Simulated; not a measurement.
# How the atoms sit in Ga₂SbAs

Ga₂SbAs (space group R3̄m, No. 166), a = 3.809 Å and c = 19.913 Å. This is the relaxed structure, by PBEsol.

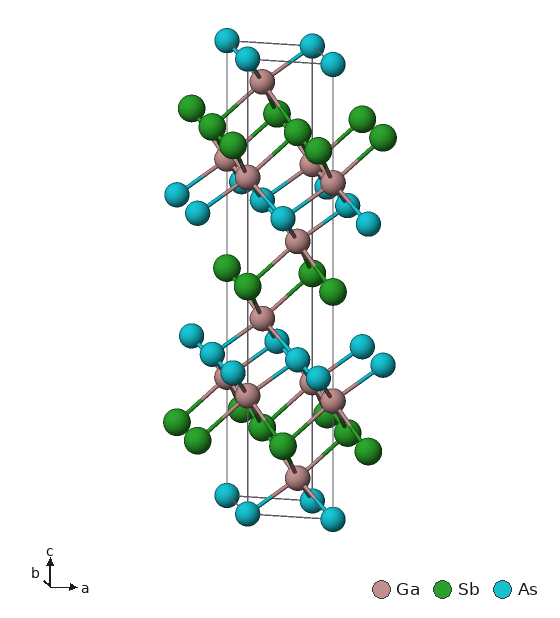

Thin lines mark the conventional cell. Atoms beyond the cell are drawn where they complete the neighbours of those inside.

Around each Ga lie three As and three Sb, at the corners of a distorted octahedron, three at 2.64 Å and three at 2.88 Å. Each Sb is bound to six Ga. Each As is bound to six Ga. The bonds link all atoms into one three-dimensional net.

The conventional cell holds 3 formula units in 250.2 Å³, which makes a density of 6.69 g/cm³. The structure was constructed for the calculation and doesn't come from an experiment.

The run (cell relaxation, PBEsol, Ga2SbAs, 4 atoms, k-mesh 15×15×15, cutoff 420 eV) took 5.9 min on 2 threads of Arm Neoverse N1, shared host.
